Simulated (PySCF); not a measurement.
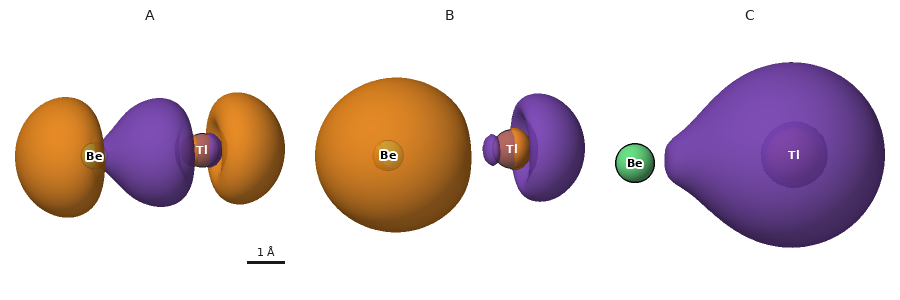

The picture shows: BeTl (charge +1). Three frontier orbitals, each drawn at the value that holds 80 % of its norm (orange and purple are the two phases), in no order; of a degenerate pair one member is drawn.

Core potentials replace the inner electrons of Tl.

Computed with PySCF 2.14.0, PBE0/aug-cc-pVDZ(-PP), non-relativistic Hamiltonian with scalar-relativistic core potentials where named, at a bond length of 3.076 Å.

**Name the orbitals and rank them from lowest to highest energy.**

Orbital C: σ, occupied, −16.33 eV; mainly on Tl (90 %).
Orbital B: σ, occupied, −11.50 eV; mainly on Be (90 %).
Orbital A: σ, empty, −7.18 eV; shared between the atoms (Be 55 %, Tl 45 %).
